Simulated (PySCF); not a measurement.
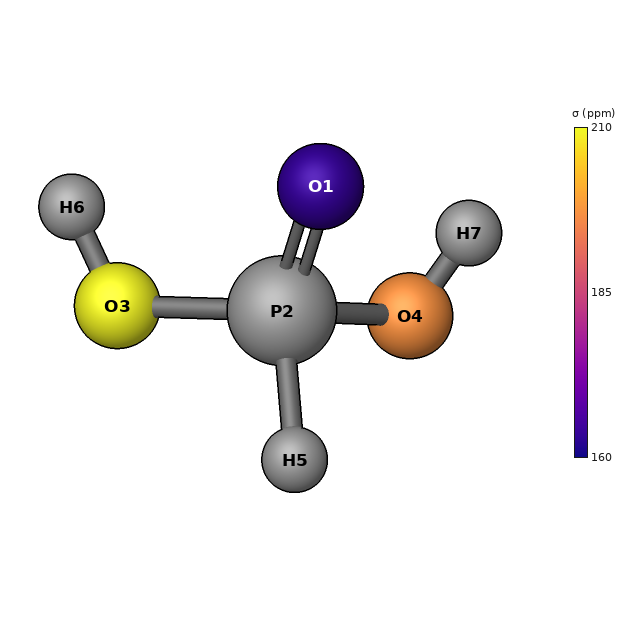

Atoms are coloured by their isotropic NMR shieldings (O only, the others grey). Geometry: a frame of a GFN2-xTB molecular-dynamics simulation, not a minimum. Properties computed with GIAO PBE0/pcSseg-1 NMR shielding, non-relativistic, gas phase (PySCF 2.14.0).

List the isotropic NMR shieldings of the O atoms.

```
atom  σ (ppm)
  O1    163.8
  O3    209.4
  O4    197.0
```

Timing: the PBE0/pcSseg-1 NMR shielding run behind this (7 atoms in its input) took 9.1 s of wall time on one thread (processor not recorded).
